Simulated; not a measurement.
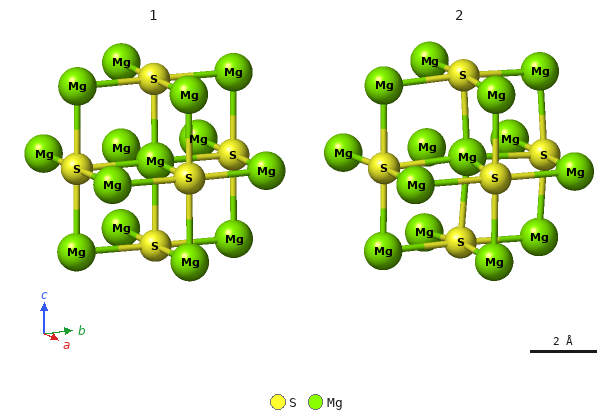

Two geometries of a defect cell of composition S31Mg33 (cell charge −1), drawn at one scale. One is the start of a relaxation, the other its converged end. Style: ball-and-stick. Shown: the atoms within 4.2 Å of the atom that moves most (axes of the cell of the calculation (origin shifted)), slightly off an axis.

Method: DFT, PBEsol, PAW, plane waves. Settings: plane-wave cutoff 420 eV; k-point mesh 1 × 1 × 1; mesh shifted by (0.25, 0.25, 0.25); collinear spin; atoms relaxed in a fixed cell; force threshold 0.03 eV/Å; at most 80 steps.

Which of the two is the end point?

Structure 2 is the relaxed one. The atoms of the start lie slightly off their symmetric places, so part of the fall in energy undoes that. The largest move is that of a Mg atom, 0.24 Å roughly along [1 2 2]. Largest moves by element: Mg 0.24 Å, S 0.22 Å. The lattice vectors keep their values. Among the contacts that change: Mg–Mg 2.519 → 2.701 Å, Mg–Mg 2.585 → 2.719 Å, Mg–Mg 2.577 → 2.706 Å, Mg–S 2.574 → 2.696 Å. Bond angles that change, for instance: S–Mg–S 89.8° → 83.6°, S–Mg–S 90.6° → 96.2°, S–Mg–S 177.5° → 172.1°. The energy falls by 0.862 eV per cell of the calculation in 4 geometry steps. Largest force component: 1.2 eV/Å at the start, 0.022 eV/Å at the end. The program noted that the starting moments weren't kept. Cost: 5.5 s on 1 × NVIDIA GB200 with 8 threads of Arm Neoverse-V2, peak memory 1.9 GiB.

Limits of the set-up: the cell is charged, on a uniform background, and energies carry no finite-size correction.
